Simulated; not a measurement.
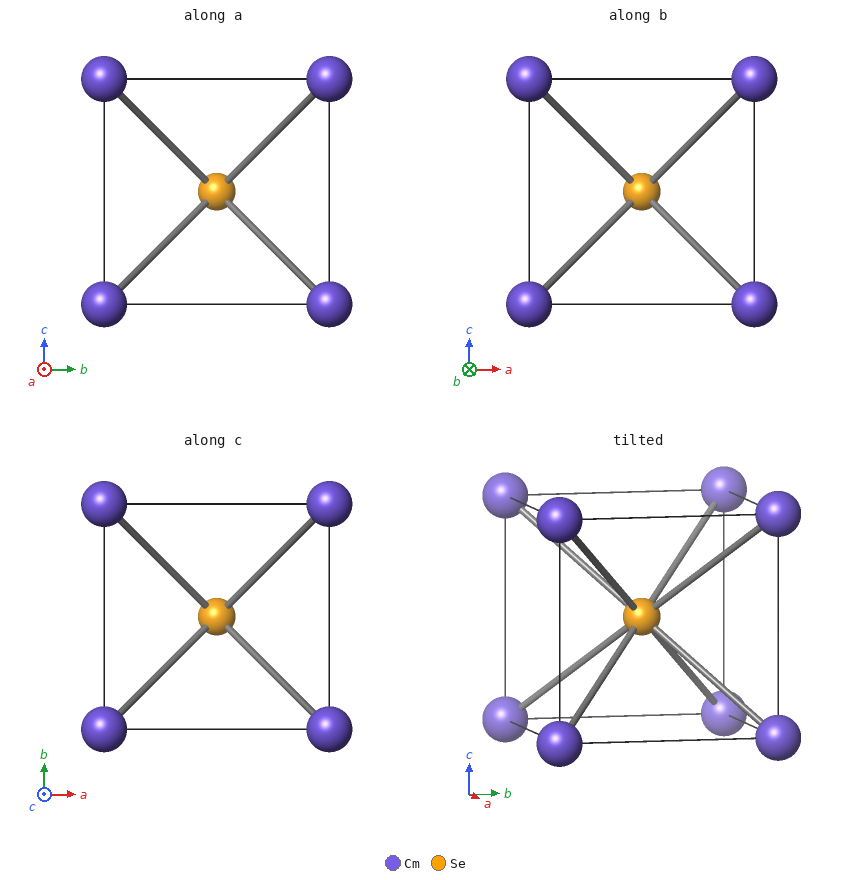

We look at a ball-and-stick model of the crystal along the a axis, along the b axis, along the c axis and slightly off an axis. The lines enclose the conventional unit cell; boundary atoms appear with their images.

Lattice parameters: a = 3.5844 Å, b = 3.5844 Å, c = 3.5844 Å, α = 90.000°, β = 90.000°, γ = 90.000°.

Turn the picture into a CIF with its space group and independent sites.

Answer.
```cif
data_structure
_symmetry_space_group_name_H-M 'P m -3 m'
_symmetry_Int_Tables_number 221
_cell_length_a 3.5844
_cell_length_b 3.5844
_cell_length_c 3.5844
_cell_angle_alpha 90.000
_cell_angle_beta 90.000
_cell_angle_gamma 90.000
_cell_volume 46.05
loop_
_atom_site_label
_atom_site_type_symbol
_atom_site_symmetry_multiplicity
_atom_site_Wyckoff_symbol
_atom_site_fract_x
_atom_site_fract_y
_atom_site_fract_z
_atom_site_occupancy
Cm1 Cm 1 a 0.0000 0.0000 0.0000 1
Se1 Se 1 b 0.5000 0.5000 0.5000 1
```

The cell started as a structure type filled with these elements by a generator (whether the compound takes this form wasn't checked). The cell was then strained or its atoms displaced on purpose. It was run through an electronic-structure code as a DFT input.

Run time: the HSE06 single point behind this (2 atoms in its input) took 79 s on 4 threads (processor not recorded). The program was a development build.
